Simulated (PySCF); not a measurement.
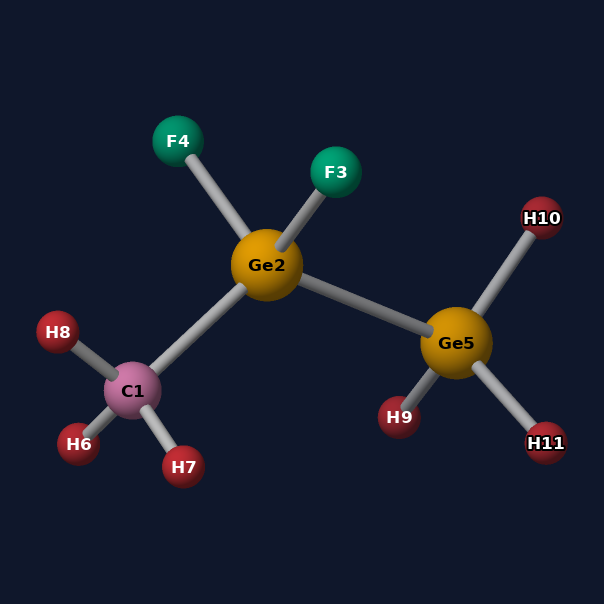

The computed structure is the end point of a PBE0-D3(BJ)/def2-SVP optimisation. No frequency run is at hand to confirm it as a minimum. Method: delta-SCF UKS PBE, pcX-2 on the ionised atom, pcseg-1 elsewhere, spin-free X2C (PySCF 2.14.0).

Give the core-electron binding energies (to vacuum) of C1 1s, F3 1s.

```csv
atom,level,binding energy (eV)
C1,1s,290.0
F3,1s,690.0
```

Timing: the PySCF run behind this (11 atoms in its input) took 9.2 s on one thread of Arm Neoverse V2, with a peak memory of 0.47 GiB. The host was shared with other jobs.
